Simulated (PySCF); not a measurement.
# C₄H₅Cl₂Se (doublet): what the fields show

Input

```
{"job": {"kind": "epr", "basis": "pcH-1"}, "charge": 0, "multiplicity": 2}
C     -1.236915    -0.793299     0.585291
C     -0.694011     0.394363    -0.120849
Se    -1.295910     2.044752     0.139048
C      0.505880     0.152782    -1.005793
C      1.652269     0.375838    -0.091172
Cl     2.023539     1.974662     0.360978
Cl     2.081585    -0.838616     1.031770
H     -2.090601    -0.521560     1.200903
H     -1.539915    -1.556100    -0.133842
H     -0.471519    -1.239442     1.224188
H      0.519121    -0.866022    -1.392625
H      0.547675     0.871958    -1.823924
```

Command:

```sh
OMP_NUM_THREADS=1 python probes_run.py task.json out
```

Geometry: GFN2-xTB.

The calculation used PySCF, UKS B3LYP, def2-TZVP-core on Se, pcH-1 on C Cl H, non-relativistic, mean-field spin-orbit, GIAO.

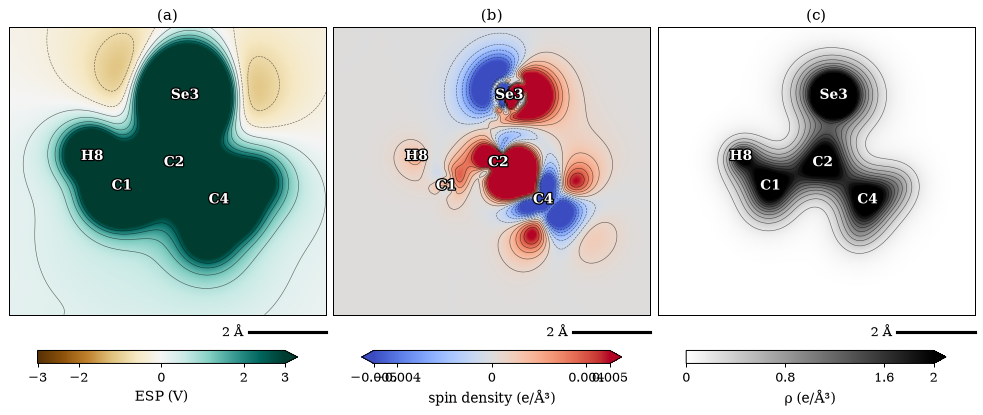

Figure 1. (a) electrostatic potential; (b) spin density (α minus β); (c) total electron density on the plane of atoms C1, C2 and C4.

### What does the map show?

The plane passes through C, Se and H nuclei. C–C (1.48 Å): ρ is about 1.8 e/Å³ halfway. C–Se (1.78 Å): ρ at the midpoint is about 1.3 e/Å³. C–H (1.09 Å): ρ at the midpoint is about 2 e/Å³. The unpaired spin (1 electron) lies mostly on C5 (about 0.5), Se3 (about 0.1), Cl7 (about 0.1) and Cl6 (about 0.1), in electrons by Hirshfeld's partition. Outside the dense part of the molecule the potential is most negative (−1.1 V) near Se3.

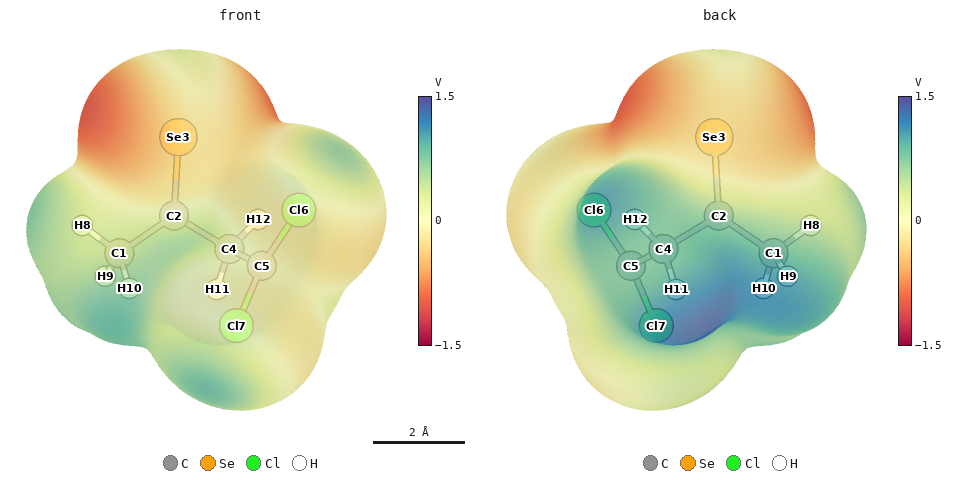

Figure 2. The molecular electrostatic potential painted on the density surface at 0.002 e/bohr³, seen from the front and from behind; red is negative and blue positive.

### Where is the surface potential most negative and most positive?

The most negative region (about −1.0 V, or −23 kcal/mol for a unit charge) lies over Se3, the most positive (about +1.4 V, or +32 kcal/mol for a unit charge) over H11. Cl6 shows a σ-hole: about +0.7 V, or +16 kcal/mol for a unit charge at the tip opposite its bond, against about −0.3 V on its flanks. Cl7 shows a σ-hole: about +0.9 V, or +21 kcal/mol for a unit charge at the tip opposite its bond, against about +0.1 V on its flanks.

Run time: the PySCF run behind this (12 atoms in its input) took 6.3 min (wall time) on one thread of Arm Neoverse N1, with a peak memory of 1.3 GiB. The host was shared with other jobs.
